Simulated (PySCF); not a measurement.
# C8H5N (triplet): open-shell or spin-flip excitations

What do calculations give for the open-shell or spin-flip excitations of C8H5N (triplet) (`C#C[C@@H]1C=CC(C#N)=C1`)?

Computed with PySCF 2.14.0 and routines of our own; the level stands in each step. Atoms count from 0.

### Step 1. The system as given

14 atoms, charge 0, multiplicity 3; geometry from: GFN2-xTB.

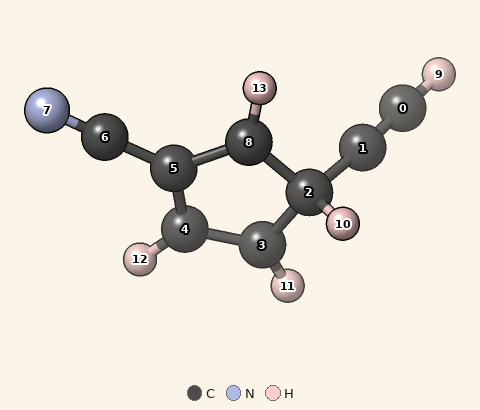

The starting geometry (carbon dark grey, nitrogen light blue, hydrogen pink).

### Step 2. Open-shell or spin-flip excitations: unrestricted TDA B3LYP/def2-SVPD

The job: settings as JSON, then the geometry in Å.

```
{"job": {"kind": "uabs", "xc": "B3LYP", "basis": "def2-SVPD", "nstates": 10, "tda": true}, "charge": 0, "multiplicity": 3}
C     -2.940968    -0.702221    -0.352274
C     -1.974352    -0.204108     0.151949
C     -0.740943     0.350162     0.700548
C     -0.130455     1.350310    -0.245743
C      1.147743     0.959616    -0.635181
C      1.472648    -0.256629    -0.048363
C      2.660155    -0.951638    -0.180220
N      3.648816    -1.539603    -0.299017
C      0.328066    -0.697815     0.755590
H     -3.801137    -1.129848    -0.775460
H     -0.975828     0.788717     1.687155
H     -0.665273     2.208649    -0.607315
H      1.791470     1.520438    -1.288974
H      0.179381    -1.696501     1.115138
```

Level: unrestricted TDA B3LYP/def2-SVPD, vertical, gas phase, core orbitals frozen in the response.

Started as:

```console
$ OMP_NUM_THREADS=1 python excited_run.py task.json out
```

This one command runs all jobs of the session in turn.

Log:

```text
coarse grid: 12856 points
cycle   1  E = -362.0033410657  dE =  1.479e+00  |g| = 3.461e-01  |ddm| = 8.664e+00
cycle   2  E = -361.8228329797  dE =  1.805e-01  |g| = 7.007e-01  |ddm| = 2.463e+00
cycle   3  E = -362.0629692443  dE = -2.401e-01  |g| = 1.460e-01  |ddm| = 1.196e+00
cycle   4  E = -362.0736482755  dE = -1.068e-02  |g| = 3.555e-02  |ddm| = 4.275e-01
cycle   5  E = -362.0744085952  dE = -7.603e-04  |g| = 1.676e-02  |ddm| = 1.621e-01
cycle   6  E = -362.0745723912  dE = -1.638e-04  |g| = 8.704e-03  |ddm| = 4.761e-02
cycle   7  E = -362.0746266516  dE = -5.426e-05  |g| = 5.156e-03  |ddm| = 2.626e-02
cycle   8  E = -362.0746531143  dE = -2.646e-05  |g| = 2.201e-03  |ddm| = 1.875e-02
cycle   9  E = -362.0746601087  dE = -6.994e-06  |g| = 1.267e-03  |ddm| = 1.099e-02
final grid: 127520 points
cycle  10  E = -362.1471378064  dE = -4.134e-05  |g| = 3.567e-03  |ddm| = 1.347e-01
cycle  11  E = -362.1471252963  dE =  1.251e-05  |g| = 6.077e-03  |ddm| = 2.739e-02
cycle  12  E = -362.1471446636  dE = -1.937e-05  |g| = 1.407e-03  |ddm| = 1.593e-02
cycle  13  E = -362.1471456966  dE = -1.033e-06  |g| = 4.193e-04  |ddm| = 2.821e-03
cycle  14  E = -362.1471458267  dE = -1.301e-07  |g| = 2.520e-04  |ddm| = 9.876e-04
cycle  15  E = -362.1471459406  dE = -1.139e-07  |g| = 1.366e-04  |ddm| = 1.300e-03
cycle  16  E = -362.1471459904  dE = -4.981e-08  |g| = 7.469e-05  |ddm| = 9.350e-04
cycle  17  E = -362.1471460038  dE = -1.339e-08  |g| = 5.037e-05  |ddm| = 6.181e-04
cycle  18  E = -362.1471460054  dE = -1.621e-09  |g| = 1.939e-05  |ddm| = 1.657e-04
cycle  19  E = -362.1471460056  dE = -2.308e-10  |g| = 5.341e-06  |ddm| = 6.154e-05
converged SCF energy = -362.1471460056

Static polarisability (au): isotropic 100.946, principal 66.751 87.759 148.328

<S^2> of the reference = 2.0190 (exact 2.0000)

Excitations
state   eV       nm        f      <S^2>   main configurations
  1   2.3524    527.1   0.00012   2.071   Ha->La 0.54, H-2b->Lb 0.39
  2   2.6514    467.6   0.00049   2.039   Hb->Lb 0.99
  3   2.7837    445.4   0.02782   2.040   H-1b->Lb 0.92
  4   3.5881    345.5   0.00122   2.080   H-3b->Lb 0.92
  5   3.8322    323.5   0.14426   2.038   H-2b->Lb 0.36, Ha->La 0.30, Ha->L+1a 0.23
  6   3.9385    314.8   0.06611   2.045   Ha->L+1a 0.67, H-2b->Lb 0.12, Ha->La 0.08
  7   4.1664    297.6   0.00468   2.031   Ha->L+2a 0.96
  8   4.4210    280.4   0.00147   2.111   H-4b->Lb 0.93
  9   4.4626    277.8   0.00278   2.037   Ha->L+3a 0.92
 10   4.5747    271.0   0.02102   2.038   Ha->L+4a 0.89
```

Wall time 2.3 min (1 thread of Arm Neoverse N1, shared host); peak memory 0.77 GiB.

In short:

| quantity | value |
| --- | --- |
| ⟨S²⟩ | 2.019 |

Löwdin spin populations:

C0 0.03; C1 0.04; C2 0.08; C3 0.46; C4 0.08; C5 0.33; C6 0.02; N7 0.18; C8 0.68; H9 0.00; H10 0.05; H11 0.03; H12 0.00; H13 0.04

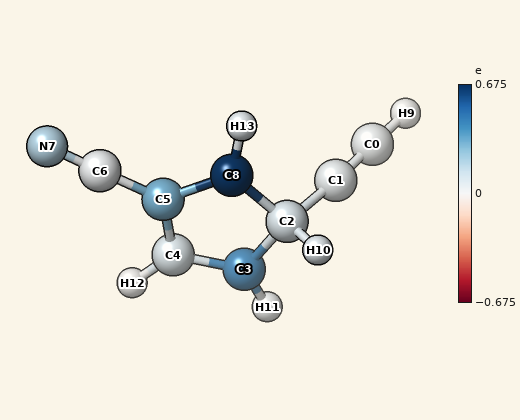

Löwdin spin populations, as colours on the atoms.

With diffuse functions Löwdin's scheme smears the spin, so small populations can have the wrong sign.

### Step 3. Open-shell or spin-flip excitations: collinear spin-flip TDA BHandHLYP/def2-SVP

The job, as its differences from that of step 2:

```diff
@@ -1,2 +1,2 @@
-{"job": {"kind": "uabs", "xc": "B3LYP", "basis": "def2-SVPD", "nstates": 10, "tda": true}, "charge": 0, "multiplicity": 3}
+{"job": {"kind": "uabs", "xc": "BHandHLYP", "basis": "def2-SVP", "nstates": 8, "spin_flip": true}, "charge": 0, "multiplicity": 3}
 C     -2.940968    -0.702221    -0.352274
```

With the program's defaults for keys left out, this is: collinear spin-flip TDA BHandHLYP/def2-SVP, vertical, gas phase, core orbitals frozen in the response.

Log:

```text
coarse grid: 12856 points
cycle   1  E = -361.7640688857  dE =  1.870e+00  |g| = 3.693e-01  |ddm| = 3.309e+00
cycle   2  E = -361.7094495916  dE =  5.462e-02  |g| = 5.526e-01  |ddm| = 9.965e-01
cycle   3  E = -361.8556494012  dE = -1.462e-01  |g| = 6.643e-02  |ddm| = 5.556e-01
cycle   4  E = -361.8589978211  dE = -3.348e-03  |g| = 3.479e-02  |ddm| = 1.305e-01
cycle   5  E = -361.8600651195  dE = -1.067e-03  |g| = 1.418e-02  |ddm| = 6.237e-02
cycle   6  E = -361.8604305338  dE = -3.654e-04  |g| = 8.714e-03  |ddm| = 3.749e-02
cycle   7  E = -361.8606567824  dE = -2.262e-04  |g| = 5.633e-03  |ddm| = 3.063e-02
cycle   8  E = -361.8607450965  dE = -8.831e-05  |g| = 3.388e-03  |ddm| = 2.053e-02
cycle   9  E = -361.8607895067  dE = -4.441e-05  |g| = 2.273e-03  |ddm| = 1.476e-02
cycle  10  E = -361.8608117771  dE = -2.227e-05  |g| = 1.607e-03  |ddm| = 1.052e-02
cycle  11  E = -361.8608267644  dE = -1.499e-05  |g| = 7.060e-04  |ddm| = 1.296e-02
cycle  12  E = -361.8608293590  dE = -2.595e-06  |g| = 3.695e-04  |ddm| = 5.460e-03
final grid: 127520 points
cycle  13  E = -361.9095241141  dE = -1.851e-05  |g| = 1.491e-03  |ddm| = 2.100e-02
cycle  14  E = -361.9095245211  dE = -4.070e-07  |g| = 1.414e-03  |ddm| = 4.430e-03
cycle  15  E = -361.9095254959  dE = -9.748e-07  |g| = 4.399e-04  |ddm| = 2.167e-03
cycle  16  E = -361.9095255993  dE = -1.034e-07  |g| = 1.903e-04  |ddm| = 5.035e-04
cycle  17  E = -361.9095256351  dE = -3.575e-08  |g| = 8.126e-05  |ddm| = 3.273e-04
cycle  18  E = -361.9095256470  dE = -1.191e-08  |g| = 4.778e-05  |ddm| = 2.047e-04
cycle  19  E = -361.9095256534  dE = -6.409e-09  |g| = 3.130e-05  |ddm| = 1.780e-04
cycle  20  E = -361.9095256550  dE = -1.616e-09  |g| = 1.531e-05  |ddm| = 7.621e-05
cycle  21  E = -361.9095256556  dE = -6.063e-10  |g| = 1.105e-05  |ddm| = 4.437e-05
converged SCF energy = -361.9095256556

<S^2> of the reference = 2.0565 (exact 2.0000)

Spin-flip excitations, energies against the reference
state   eV       nm        f      <S^2>   main configurations
  1  -1.3182        -   0.00000   0.113   Ha->Lb 0.92
  2   0.8034    584.4   0.00010   2.121   Ha->L+1b 0.43, H-1a->Lb 0.29, H-3a->Lb 0.16
  3   2.8104    300.3   0.09934   0.427   H-1a->Lb 0.35, Ha->L+1b 0.26, Ha->L+2b 0.10, H-4a->Lb 0.10
  4   3.2354    272.3   0.04917   0.747   Ha->L+2b 0.24, Ha->L+1b 0.21, H-4a->Lb 0.16, H-1a->Lb 0.12
  5   4.0185    232.3   0.01560   1.092   H-2a->Lb 0.43, H-3a->Lb 0.32
  6   4.1138    228.2   0.01500   1.072   H-2a->Lb 0.49, H-3a->Lb 0.35, H-1a->Lb 0.09
  7   4.5309    212.0   0.00627   1.192   H-5a->Lb 0.49, H-4a->Lb 0.28
  8   4.8335    201.5   0.38169   0.967   H-4a->Lb 0.23, H-5a->Lb 0.21, Ha->L+2b 0.21, H-1a->L+1b 0.12
```

It took 36 s on 1 thread of Arm Neoverse N1, shared host; peak memory 0.58 GiB.

The ⟨S²⟩ below is that of the reference state, of multiplicity 3.

In short:

| quantity | value |
| --- | --- |
| low spin less high spin | -2.122 eV |
| ⟨S²⟩ | 2.057 |

### Step 4. Open-shell or spin-flip excitations: unrestricted TDDFT B3LYP/def2-SVP in acetone

The job, as its differences from that of step 3:

```diff
@@ -1,2 +1,2 @@
-{"job": {"kind": "uabs", "xc": "BHandHLYP", "basis": "def2-SVP", "nstates": 8, "spin_flip": true}, "charge": 0, "multiplicity": 3}
+{"job": {"kind": "uabs", "xc": "B3LYP", "basis": "def2-SVP", "nstates": 4, "tda": false, "solvent": "acetone"}, "charge": 0, "multiplicity": 3}
 C     -2.940968    -0.702221    -0.352274
```

Method: unrestricted TDDFT B3LYP/def2-SVP, vertical, IEF-PCM acetone (non-equilibrium linear response), core orbitals frozen in the response.

Log:

```text
coarse grid: 12856 points
cycle   1  E = -362.0063215149  dE =  1.470e+00  |g| = 3.323e-01  |ddm| = 3.466e+00
cycle   2  E = -361.9105435388  dE =  9.578e-02  |g| = 5.706e-01  |ddm| = 9.283e-01
cycle   3  E = -362.0598533031  dE = -1.493e-01  |g| = 1.220e-01  |ddm| = 5.612e-01
cycle   4  E = -362.0672800349  dE = -7.427e-03  |g| = 2.664e-02  |ddm| = 1.432e-01
cycle   5  E = -362.0677528522  dE = -4.728e-04  |g| = 1.259e-02  |ddm| = 4.758e-02
cycle   6  E = -362.0678621519  dE = -1.093e-04  |g| = 5.677e-03  |ddm| = 2.103e-02
cycle   7  E = -362.0678935402  dE = -3.139e-05  |g| = 4.125e-03  |ddm| = 1.238e-02
cycle   8  E = -362.0679095573  dE = -1.602e-05  |g| = 1.761e-03  |ddm| = 8.341e-03
cycle   9  E = -362.0679138631  dE = -4.306e-06  |g| = 7.318e-04  |ddm| = 4.836e-03
final grid: 127520 points
cycle  10  E = -362.1405729494  dE = -3.843e-05  |g| = 2.742e-03  |ddm| = 3.551e-02
cycle  11  E = -362.1405712004  dE =  1.749e-06  |g| = 3.443e-03  |ddm| = 8.861e-03
cycle  12  E = -362.1405771366  dE = -5.936e-06  |g| = 1.091e-03  |ddm| = 5.151e-03
cycle  13  E = -362.1405777579  dE = -6.213e-07  |g| = 2.347e-04  |ddm| = 1.101e-03
cycle  14  E = -362.1405778276  dE = -6.966e-08  |g| = 1.347e-04  |ddm| = 5.042e-04
cycle  15  E = -362.1405778714  dE = -4.388e-08  |g| = 9.381e-05  |ddm| = 4.981e-04
cycle  16  E = -362.1405778875  dE = -1.605e-08  |g| = 7.070e-05  |ddm| = 3.240e-04
cycle  17  E = -362.1405778952  dE = -7.665e-09  |g| = 1.612e-05  |ddm| = 2.862e-04
cycle  18  E = -362.1405778955  dE = -3.688e-10  |g| = 7.716e-06  |ddm| = 7.035e-05
converged SCF energy = -362.1405778955

Static polarisability (au): isotropic 116.162, principal 67.763 99.723 181.001

<S^2> of the reference = 2.0176 (exact 2.0000)

Excitations
state   eV       nm        f      <S^2>   main configurations
  1   2.2819    543.3   0.00088   2.087   Ha->La 0.57, H-2b->Lb 0.39
  2   2.7028    458.7   0.00060   2.037   Hb->Lb 0.99
  3   2.7863    445.0   0.02675   2.042   H-1b->Lb 0.96
  4   3.6041    344.0   0.14773   2.035   H-2b->Lb 0.47, Ha->La 0.35, Ha->L+1a 0.13
```

Run time: 76 s. Hardware: 1 thread of Arm Neoverse N1, shared host; peak memory 0.67 GiB.

In short:

| quantity | value |
| --- | --- |
| ⟨S²⟩ | 2.018 |

### Step 5. Results

| quantity | value |
| --- | --- |
| lowest and brightest state of pure spin (step 2, unrestricted TDA B3LYP/def2-SVPD) | 2.35 eV; 3.83 eV, f = 0.144 |
| low spin less high spin (step 3, collinear spin-flip TDA BHandHLYP/def2-SVP) | -2.122 eV |
| lowest and brightest state of pure spin (step 4, unrestricted TDDFT B3LYP/def2-SVP in acetone) | 2.28 eV; 3.60 eV, f = 0.148 |

**Reading.** The lowest state of pure spin runs from 2.28 to 2.35 eV over the runs.
